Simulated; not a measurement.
## Strength of the O–Si bond: CH8OSi2 → SiH3(SiH2) + CH3O

Species: CH8OSi2 `CO[SiH2][SiH3]`, singlet; SiH3(SiH2), doublet; CH3O `C[O]`, doublet. 

Shapes, held fixed at every level: PBE0-D4/def2-TZVP. Flexible molecules stand in one conformer, not always the lowest. Programs: an electronic-structure code. The zero-point and thermal change to 298 K, harmonic and unscaled (PBE0-D4/def2-TZVP), is -18.6 kJ/mol.

| level | kind | ΔH(298 K) (kJ/mol) | less CCSD(T)/CBS estimate | core time (sum over the molecules) |
| --- | --- | --- | --- | --- |
| r2SCAN-D4/def2-TZVPP | meta-GGA | +407.6 | -45.9 | 50 s |
| B3LYP-D4/def2-TZVPP | global hybrid | +419.8 | -33.7 | 41 s |
| PBE0-D4/def2-TZVPP | global hybrid | +415.0 | -38.5 | 31 s |
| wB97X-V/def2-TZVPP | range-separated hybrid | +438.5 | -15.0 | 83 s |
| CCSD/def2-SVP | coupled cluster or CI | +402.9 | -50.6 | – |
| CCSD(T)/def2-TZVPP | coupled cluster or CI | +437.5 | -16.0 | 7.7 min |
| CCSD(T)/CBS estimate | coupled cluster or CI | +453.5 | 0.0 | 10 min |

The highest level, CCSD(T)/CBS estimate, gives ΔH(298 K) = +453.5 kJ/mol; the levels span +402.9 to +453.5. The column of differences is taken from that level and isn't an error. No measured value is set beside it here. Open shells run unrestricted unless RO is named. The CBS estimate extrapolates MP2 from def2-TZVPP and def2-QZVPP and adds CCSD(T) − MP2 in the triple-zeta set, cores frozen. Core time is wall time times threads, on shared x86 and Arm servers, and rough.

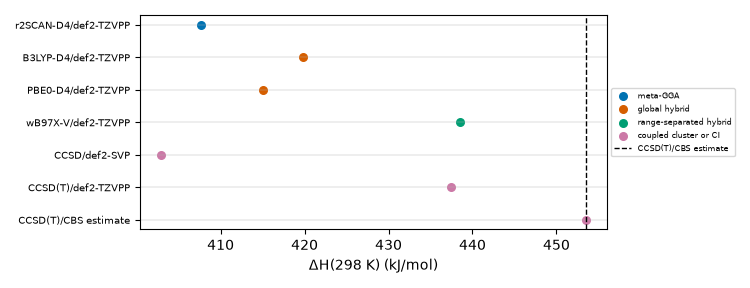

The values of the table, level by level.

Cost: 21 of the runs behind this (inputs of 5 to 12 atoms) took 1.2 s to 2.9 min of wall time each (median 6 s), on 2 to 4 threads (processor not recorded). For example: CCSD(T)/def2-SVP single point (3 runs), 1.2 to 4.1 s each; B3LYP-D4/def2-TZVPP single point (3 runs), 3.1 to 6 s each; wB97X-V/def2-TZVPP single point (3 runs), 9 to 14 s each; PBE0-D4/def2-TZVP vibrational analysis (3 runs), 23 s to 2.9 min each. The times give a sense of scale, and aren't a controlled comparison. The program was a development build.
